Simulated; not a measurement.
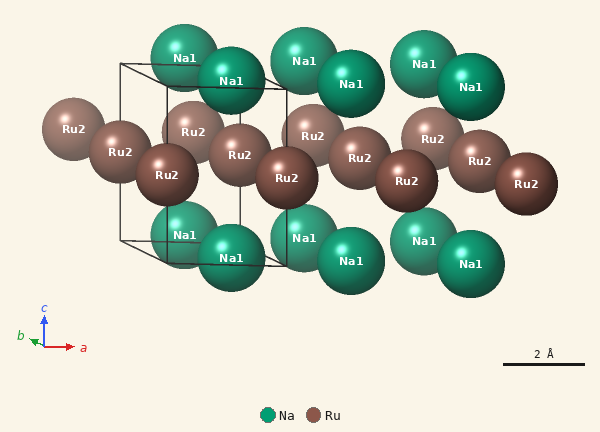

*The structure as given in the input (spheres-only view of the cell of the calculation, repeated 3 × 2 × 1, seen slightly off an axis; atoms are numbered from 1 in the order of the input).*

Single-point calculation, with input and output: NaRu

System: NaRu (2 atoms in the cell).
Method: DFT PBE, scalar-relativistic, plane waves, PAW, no spin polarisation.

The structure was made by swapping elements on the sites of another compound; it need not be a known phase. It belongs to a series of runs on one base structure; here: LiPd type (P-6m2, No. 187). Figures and captions count atoms from 1; the log counts them from 0 in places.

Output:
```
Engine: dft, x86_64-unknown-linux-gnu
Pseudopotentials: kind: paw
Pseudopotential: Na, paw, valence charge 9, recommended cutoff 420 eV (normal), Na.paw
Pseudopotential: Ru, paw, valence charge 16, recommended cutoff 420 eV (normal), Ru.paw
Functional definition: PBE
  parameter kappa = 0.804
  parameter beta = 0.06672455060314922
  exchange = pbe_x(kappa = kappa, mu = beta*pi^2/3)
  correlation = pbe_c(beta = beta)
Crystal: 2 atoms, lattice volume = 35.142 Å³
Basis set: ecut = 420 eV, 651 PW (Γ), exchange–correlation on 48×48×64 points (8 copies of the dense FFT grid, shifted against one another)
Bands: 17, of which v1, the nominal top of the filled ones, is band 13 counted from 1 (12 counted from 0)
Symmetry: 12 space group operations
Space group: P-6m2 (ITA 187), of the structure as read, at distance tolerance 3.3e-5 Å
k-points: 21 of 144 (time reversal used)
Non-local potential: Na, projectors of the file, l = 0: 3, l = 1: 2, l = 2: 1
Non-local potential: Ru, projectors of the file, l = 0: 3, l = 1: 2, l = 2: 2, l = 3: 1
PAW form: soft (Blöchl's): semilocal exchange-correlation on the pseudo side does not see the compensation charge
PAW one-centre angular grid: Na, 110 points (default); XC on 64 Gauss nodes
PAW one-centre angular grid: Ru, 590 points (default); XC on 64 Gauss nodes
Initial density: superposition of atomic densities (neutral atoms: chi_scale 0, normalization atom), corrected by the library's trained network
Initial wavefunctions: pseudopotential atomic-orbital guess
Functional: x = pbe(κ = 0.804, μ = 0.2195149727645171), c = pbe(β = 0.06672455060314922)
SCF iter   1: F=—  HF=-7362.901643 eV  |F-HF|=—  |Δ(HF+E_count)|=         —  Δρ=1.29e-2  dr2=2.18e-2  ethr=1.77e-3  ⟨swp⟩=4.9  Hψ=1706  notcnv=0
preconditioner: auto → none  [metal: Δε(μ)=0.092 eV  Ē_g=15.336 eV  σ=0.100 eV  W_gap=0.47  n_scr=8 (ndim 8)  ℏωp=24.3 eV  f_vac=0.000  D(μ)=3.57/eV (n_scr^D=42)  sad-step TF]
SCF iter   2: F=—  HF=-7362.898037 eV  |F-HF|=—  |Δ(HF+E_count)|=   3.61e-3  Δρ=6.76e-3  dr2=7.12e-3  ethr=8.72e-5  ⟨swp⟩=1.7  Hψ=539  notcnv=0
SCF iter   3: F=—  HF=-7362.896591 eV  |F-HF|=—  |Δ(HF+E_count)|=   1.45e-3  Δρ=5.58e-4  dr2=6.41e-5  ethr=2.85e-5  ⟨swp⟩=1.6  Hψ=411  notcnv=0
SCF iter   4: F=—  HF=-7362.896619 eV  |F-HF|=—  |Δ(HF+E_count)|=   2.85e-5  Δρ=1.67e-4  dr2=4.04e-6  ethr=2.56e-7  ⟨swp⟩=2.0  Hψ=601  notcnv=0
SCF iter   5: F=—  HF=-7362.896621 eV  |F-HF|=—  |Δ(HF+E_count)|=   1.92e-6  Δρ=2.91e-5  dr2=1.62e-7  ethr=1.62e-8  ⟨swp⟩=2.8  Hψ=637  notcnv=0
SCF iter   6: F=-7362.896621 eV  HF=-7362.896621 eV  |F-HF|=9.39e-9  |Δ(HF+E_count)|=   1.32e-8  Δρ=6.59e-6  dr2=7.49e-9  ethr=4.00e-10  ⟨swp⟩=5.4  Hψ=1536  notcnv=0
SCF 1 converged in 6 iterations: F = -7362.896621 eV  dr2 = 7.49e-9
  greatest PAW one-centre occupation: 0.999 electrons in one spin orbital (limit 2), on the Na atom at site 0 (counted from 0), in its partial waves of l = 0
```

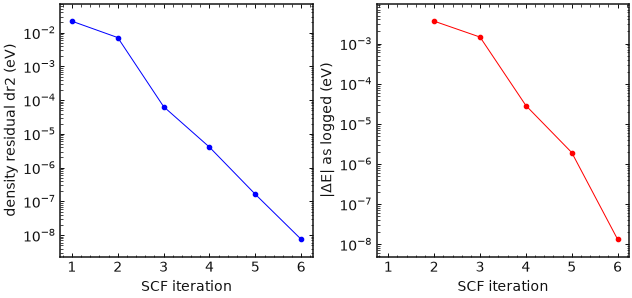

*Convergence of the self-consistent field: density residual dr2 and size of the energy change against the SCF iteration.*

The residual falls at every step.

```
SCF converged after 6 iterations
Free energy (F): -7362.896621 eV
Harris-Foulkes:  -7362.896621 eV  (|F-HF|=9.39e-9)
Internal energy: -7362.878260 eV  (E = F + TS)
E sigma→0 (E₀):  -7362.887441 eV
Entropy (-TS):   -0.018361 eV (-9.180 meV/atom)
Fermi energy:    10.554542 eV
--- Per-component energies (eV) ---
  E_band       = -381.794184
  E_kinetic    = 633.069636
  E_local      = -2916.796111  (includes V_loc(G=0)·N_el)
  E_nonlocal   = 461.756544
  E_hartree    = 994.430021
  E_xc         = -227.200242
  E_vxc        = -286.059164  (∫ρ·V_xc dr)
  E_paw        = -3724.746025  (= ΣΔE_a)
  E_vpaw       = -262.626660  (= ΣTr[D̂ρ^β])
  E_aug_tail   = -0.000191  (compensation charges beyond the density's cutoff)
  E_ewald      = -2583.391891
  E_smearing   = -0.018361  (= −TS)
  E_closure    = 0.000000  (closes the sum)
  Σ components = -7362.896621   (vs F -7362.896621, Δ=0.00e0)
--- Forces (eV/Å), atoms counted from 1 ---
  atom   1  Na     0.00000000     0.00000000    -0.00000000
  atom   2  Ru    -0.00000000    -0.00000000    -0.00000000
  max |Σ_I F_I| component: 1.39e-17 eV/Å
--- Stress (GPa, compression-positive) ---
      -15.607450       0.000000      -0.000000
        0.000000     -15.607450      -0.000000
       -0.000000      -0.000000      18.552401
  P = ⅓ Tr σ = -4.2208 GPa (-42.208 kbar)
--- Band table (eV; the first three rows and the last of 21) ---
  k-point 0: bands = ["-61.1931", "-40.4888", "-31.1054", "-31.0804", "-31.0804", "-12.4007", "-12.3390", "-12.3390", "5.7649", "8.2848", "9.7342", "9.7342", "11.0734", "11.0734", "13.4046", "17.4775", "25.6703"]
  k-point 1: bands = ["-61.1931", "-40.4892", "-31.1046", "-31.0804", "-31.0804", "-12.4087", "-12.3391", "-12.3391", "6.1659", "8.4260", "9.7316", "9.7316", "11.0560", "11.0560", "11.5776", "19.5798", "25.8190"]
  k-point 2: bands = ["-61.1931", "-40.4896", "-31.1038", "-31.0803", "-31.0803", "-12.4166", "-12.3393", "-12.3393", "6.6755", "8.9521", "9.7291", "9.7291", "9.7739", "11.0386", "11.0386", "21.4831", "25.8499"]
  k-point 20: bands = ["-61.1626", "-40.4621", "-31.2586", "-31.2570", "-31.0677", "-12.4991", "-12.4983", "-12.3607", "9.1166", "9.2064", "9.4225", "9.4524", "10.4709", "15.1729", "17.0199", "17.1971", "17.5933"]
```

The run was set up as follows.

Input file:
```yaml
crystal:
  lattice:
    - [3.0023100191, 0.0, 0.0]
    - [-1.5011550095, 2.6000767466, 0.0]
    - [0.0, 0.0, 4.5018390812]
  atoms:
    - { symbol: Na, position: [0.6666666667, 0.3333333333, 0.0] }
    - { symbol: Ru, position: [0.0, 0.0, 0.5] }
basis:
  ecutwfc: 420
kpoints:
  mp_grid: { grid: [6, 6, 4] }
hamiltonian:
  xc: pbe
scf:
  occupations: { method: gaussian, width: 0.1 }
  lower_state_search: "off"
output:
  forces: true
  stress: true
  eigenvalues: true
```

Command:
```bash
dft run input.yaml --threads 1 --pin off --max-ram 2560MiB --backend cpu --events-out ev --progress --plain --runs-dir out
```

Results in brief:

```tsv
quantity	value
outcome	converged
space group (tolerance 0.01 Å)	P-6m2 (187)
electrons treated	25
free energy	−7362.8966 eV
Fermi energy	10.555 eV
gap on the k-point mesh	none (metallic)
pressure	−4.22 GPa
largest force (length of the vector)	under 0.001 eV/Å
hardware	1 thread of Intel Xeon (Sapphire Rapids), 192 GiB of memory available, shared host
wall time	1.2 s
peak memory	0.32 GiB
```
